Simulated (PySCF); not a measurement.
## Two runs on CH8FPSi2

System: CH8FPSi2.
Method of run 1: TDDFT PBE0/def2-SVPD, vertical, gas phase, core orbitals frozen in the response (PySCF 2.14.0).

The geometry comes from this level: PBE0-D3(BJ)/def2-SVP. Text and figures count atoms from 1; the logs count them from 0 in places.

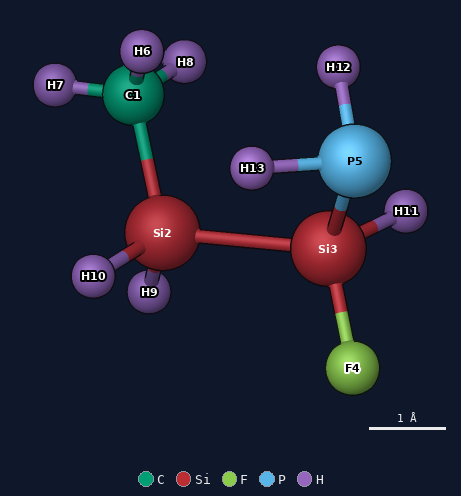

The input geometry (ball-and-stick view, seen at a tilt; atoms are numbered from 1 in the order of the input). Bond lengths as drawn: C–H 1.10 Å, C–Si 1.89 Å, F–Si 1.64 Å, H–P 1.43 Å, H–Si 1.50 Å, P–Si 2.26 Å and Si–Si 2.34 Å.

**Input, run 1**
```
{"job": {"kind": "uv", "xc": "PBE0", "basis": "def2-SVPD", "ip": true}, "charge": 0, "multiplicity": 1}
C      1.773172     0.487592     0.433085
Si     0.744478    -0.090712    -1.037095
Si    -1.259286    -1.016875    -0.255299
F     -2.179520    -1.468979    -1.530292
P     -2.465967     0.431019     0.997709
H      1.221598     1.233611     1.025275
H      2.711773     0.948608     0.089660
H      2.028996    -0.355416     1.092561
H      1.505530    -1.084371    -1.857949
H      0.387967     1.069953    -1.913615
H     -1.042894    -2.225513     0.598873
H     -1.448344     0.451198     2.004200
H     -1.970360     1.602298     0.344251
```

The first line tells a small driver script what to run in PySCF; the rest is the geometry in Å.

Command:
```bash
OMP_NUM_THREADS=1 python <driver script> task.json out
```

Hardware: 1 CPU thread, shared host.

**Output (run 1)**
```
coarse grid: 12008 points
cycle   1  E = -1062.0798936024  dE = -3.886e-02  |g| = 5.388e-01  |ddm| = 3.978e+00
cycle   2  E = -1062.0054980535  dE =  7.440e-02  |g| = 8.574e-01  |ddm| = 1.292e+00
cycle   3  E = -1062.1379756865  dE = -1.325e-01  |g| = 7.109e-02  |ddm| = 7.355e-01
cycle   4  E = -1062.1389112900  dE = -9.356e-04  |g| = 2.836e-02  |ddm| = 1.043e-01
cycle   5  E = -1062.1391222420  dE = -2.110e-04  |g| = 3.410e-03  |ddm| = 3.566e-02
cycle   6  E = -1062.1391263490  dE = -4.107e-06  |g| = 9.186e-04  |ddm| = 8.182e-03
final grid: 101568 points
cycle   7  E = -1062.2642062244  dE = -1.748e-05  |g| = 5.129e-03  |ddm| = 7.497e-02
cycle   8  E = -1062.2642029754  dE =  3.249e-06  |g| = 6.149e-03  |ddm| = 1.538e-02
cycle   9  E = -1062.2642138336  dE = -1.086e-05  |g| = 3.242e-04  |ddm| = 7.718e-03
cycle  10  E = -1062.2642138607  dE = -2.717e-08  |g| = 1.280e-04  |ddm| = 6.595e-04
cycle  11  E = -1062.2642138636  dE = -2.857e-09  |g| = 4.852e-05  |ddm| = 1.854e-04
cycle  12  E = -1062.2642138641  dE = -4.575e-10  |g| = 7.690e-06  |ddm| = 6.671e-05
converged SCF energy = -1062.2642138641

Static polarisability (au): isotropic 98.190, principal 84.151 93.056 117.362

Singlet excitations
state   eV       nm        f      main configurations
  1   5.6026    221.3   0.03646   H->L 0.91
  2   6.2033    199.9   0.00647   H->L+1 0.47, H->L+2 0.28, H->L+3 0.20
  3   6.3966    193.8   0.06273   H->L+2 0.52, H->L+3 0.40
  4   6.5051    190.6   0.25594   H->L+1 0.41, H->L+3 0.33, H-1->L 0.08
  5   6.8433    181.2   0.08492   H-1->L 0.83
  6   7.1476    173.5   0.05189   H->L+4 0.85
  7   7.2906    170.1   0.01623   H->L+5 0.77, H->L+6 0.10
  8   7.3545    168.6   0.00904   H-2->L 0.84
  9   7.5412    164.4   0.00757   H->L+6 0.64, H-1->L+1 0.22
 10   7.5853    163.5   0.16779   H-1->L+1 0.56, H->L+6 0.16, H->L+5 0.11

Triplet excitations (Tamm-Dancoff, eV): 4.9368 5.3986 5.4914 5.9222
Vertical ionisation energy (delta-SCF) = 9.2117 eV
```

For run 2 the input was changed thus:
```diff
-"basis": "def2-SVPD"
-"ip": true
+"basis": "6-31G*"
```

How does run 2 compare with run 1?

The total energy of run 2 is 198.0 kcal/mol lower, which measures the change of settings and not a stability. The HOMO goes from −7.38 to −7.26 eV. The LUMO goes from −0.63 to −0.36 eV. The dipole moment goes from 2.74 to 2.87 D. The lowest excitation goes from 5.60 to 5.78 eV. The strongest computed line goes from 6.51 to 6.76 eV (the strongest in each run, whichever transition that is). Diffuse functions give room to the loosely bound empty orbitals, which lowers the LUMO. The number of SCF iterations is the same. The basis functions go from 179 to 98.

**Output (run 2)**
```
coarse grid: 12008 points
cycle   1  E = -1062.5592498027  dE =  1.060e-02  |g| = 6.037e-01  |ddm| = 3.035e+00
cycle   2  E = -1062.4717149502  dE =  8.753e-02  |g| = 9.444e-01  |ddm| = 1.481e+00
cycle   3  E = -1062.6310091341  dE = -1.593e-01  |g| = 7.410e-02  |ddm| = 9.549e-01
cycle   4  E = -1062.6321246976  dE = -1.116e-03  |g| = 2.738e-02  |ddm| = 9.226e-02
cycle   5  E = -1062.6323215556  dE = -1.969e-04  |g| = 3.951e-03  |ddm| = 2.996e-02
cycle   6  E = -1062.6323274643  dE = -5.909e-06  |g| = 8.559e-04  |ddm| = 7.557e-03
final grid: 101568 points
cycle   7  E = -1062.5797810539  dE = -1.121e-05  |g| = 5.517e-03  |ddm| = 2.002e-02
cycle   8  E = -1062.5797781151  dE =  2.939e-06  |g| = 6.509e-03  |ddm| = 1.327e-02
cycle   9  E = -1062.5797901368  dE = -1.202e-05  |g| = 3.935e-04  |ddm| = 6.799e-03
cycle  10  E = -1062.5797901809  dE = -4.405e-08  |g| = 1.104e-04  |ddm| = 6.061e-04
cycle  11  E = -1062.5797901827  dE = -1.795e-09  |g| = 4.305e-05  |ddm| = 1.316e-04
cycle  12  E = -1062.5797901831  dE = -3.704e-10  |g| = 7.898e-06  |ddm| = 4.818e-05
converged SCF energy = -1062.5797901831

Static polarisability (au): isotropic 82.019, principal 69.467 75.815 100.776

Singlet excitations
state   eV       nm        f      main configurations
  1   5.7839    214.4   0.06219   H->L 0.90
  2   6.4620    191.9   0.02290   H->L+2 0.94
  3   6.7612    183.4   0.26254   H->L+1 0.71, H-1->L 0.21
  4   7.0327    176.3   0.18263   H-1->L 0.70, H->L+1 0.16
  5   7.2471    171.1   0.00695   H->L+3 0.94
  6   7.5483    164.3   0.00491   H-2->L 0.90
  7   7.8399    158.1   0.12185   H-1->L+1 0.46, H-1->L+2 0.36
  8   7.9123    156.7   0.02027   H-1->L+2 0.36, H-1->L+1 0.31, H-3->L 0.26
  9   8.0118    154.8   0.02972   H-3->L 0.37, H-4->L 0.31, H->L+4 0.12
 10   8.0809    153.4   0.01545   H-4->L 0.63, H-3->L 0.11, H->L+4 0.09

Triplet excitations (Tamm-Dancoff, eV): 5.0818 5.5657 5.6610 6.3606
```

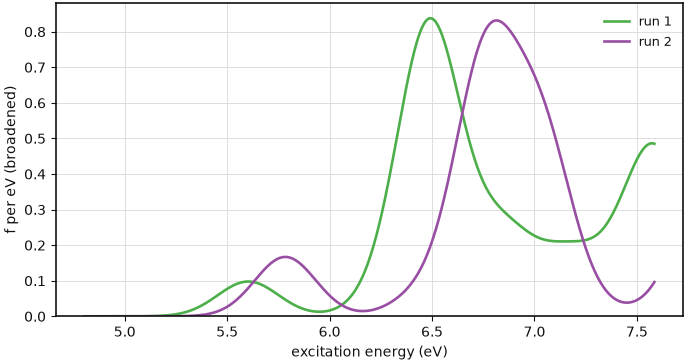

Absorption of the two runs from their computed states, each broadened by a Gaussian of 0.35 eV full width; the range ends where the shorter list of states ends.

**The two runs side by side**

```tsv
quantity	run 1	run 2
outcome	converged	converged
total energy (hartree)	−1062.264214	−1062.579790
HOMO (eV)	−7.38	−7.26
LUMO (eV)	−0.63	−0.36
dipole moment (D)	2.74	2.87
lowest excitation (eV)	5.60	5.78
SCF iterations	12	12
strongest computed line (eV)	6.51	6.76
basis functions	179	98
wall time (shared host)	75 s	17 s
```

Hardware used for the timed runs behind this: one thread of Arm Neoverse N1. The machines were shared with other jobs.
